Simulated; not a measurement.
AgPdF3

```
Ag Pd F
1.0
     4.15929    0.00000    0.00000
     0.00000    4.15929    0.00000
     0.00000    0.00000    4.15929
Ag Pd F
1 1 3
Direct
  0.00000 0.00000 0.00000
  0.50000 0.50000 0.50000
  0.00000 0.50000 0.50000
  0.50000 0.00000 0.50000
  0.50000 0.50000 0.00000
```

Space group Pm-3m; a cell that goes back to a database of computed crystals (as listed there, or changed since), not necessarily the ambient phase; started from the KZnF3-221 prototype, which need not be the ambient phase.

These are results of an electronic-structure code, DFT, PBEsol, plane waves, PAW, not measurements.

The density is the valence pseudo-density of a PAW calculation; it isn't the true density close to the nuclei.

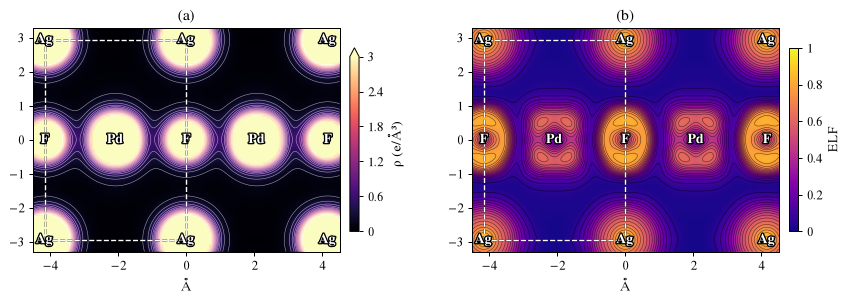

Figure 1. (a) valence electron density; (b) electron localisation function on the (101̄) plane of the conventional cell.

Q: What do the fields say about this system?

A: The plane passes through Ag, Pd and F nuclei.
Pd–F (2.08 Å): the density is about 0.6 e/Å³ at the midpoint; the ELF peaks at about 0.80 in the valence shell of F, 0.5 Å from its nucleus, and drops to about 0.10 between the two atoms; no shared electron pair shows on this line.
Ag–F (2.94 Å): the density is about 0.09 e/Å³ at the midpoint; the ELF is about 0.05 at the midpoint: no localised pair shows between them.
Between the atoms the lowest density in this plane is 0.01 e/Å³.
The features right at Ag and Pd lie inside the PAW spheres, where the map follows smoothed inner orbitals and isn't to be read closely.

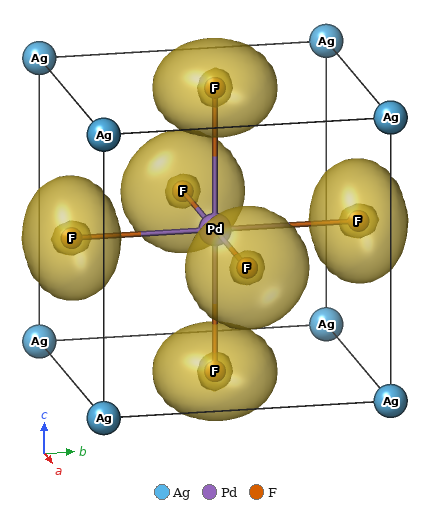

Figure 2. Isosurface of the ELF at 0.65 (yellow), seen slightly off an axis. Core shells and regions of very low density are left out. Sticks mark near contacts.

Q: Where are the electrons localised?

A: At this value the surface marks out three regions wrapped around F (the valence shell of each), counted in one cell of 5 atoms. Any copies at cell faces, edges or corners count once.

The PBEsol relaxation behind this (5 atoms in its input) took 43 s (wall time) on 2 threads of Intel Xeon at 2.5 GHz (Skylake/Cascade Lake), with a peak memory of 0.41 GiB. Command: `dft run input.yaml --threads 2 --pin off --max-ram 2211MiB --backend cpu --events-out ev --progress --plain --runs-dir out`. The host was shared with other jobs. The program was a development build.
